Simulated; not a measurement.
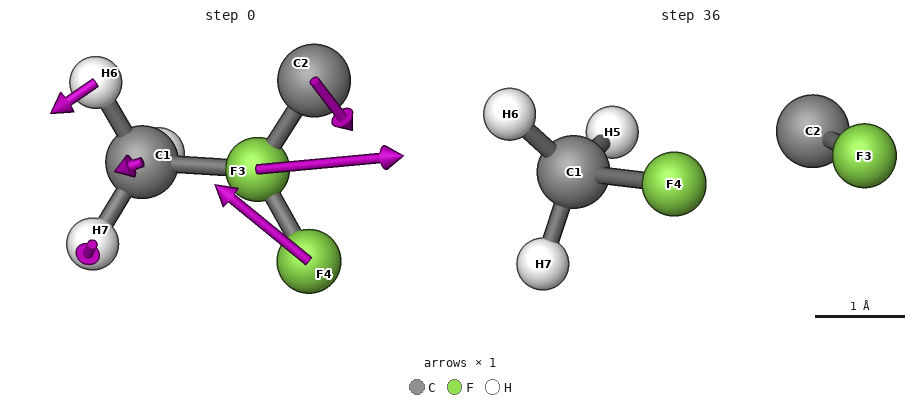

The structure of C₂H₃F₂ (charge +1) before (left) and after (right) a relaxation, at one scale. The purple arrows give the displacements, at their true length.

A ball-and-stick model, seen at a tilt.



These are results of an electronic-structure code, RKS PBE-D4/def2-SVP, not measurements. Settings: force threshold 0.03 eV/Å; at most 250 steps.

### Summarise the run.

The largest move after the best rigid fit is that of F3, 1.88 Å. Largest moves by element: F 1.88 Å, C 0.89 Å, H 0.64 Å. Near-neighbour distances that change, for instance: C1–F3 1.438 → 3.660 Å, F3–F4 1.200 → 2.258 Å, C1–F4 2.320 → 1.511 Å, C2–F4 2.054 → 1.727 Å. New bonds form: C1–F4 (2.32 → 1.51 Å). Bonds break: C1–F3 (1.44 → 3.66 Å), F3–F4 (1.20 → 2.26 Å). Bond angles that change, for instance: H5–C1–H7 107.4° → 114.0°, H5–C1–H6 107.5° → 114.1°. After 33 accepted moves (36 points after the start) the energy has fallen by 1569.5 kJ/mol. The largest force component goes from 28 to 0.019 eV/Å. The line search rejected the trial steps at points 13, 17, 30 of the run, counted from 0. The forces were under the threshold at step 29 (counted from 0), but the run went on from there. Cost: 36 s on 2 threads of Arm Neoverse V1 (shared host).
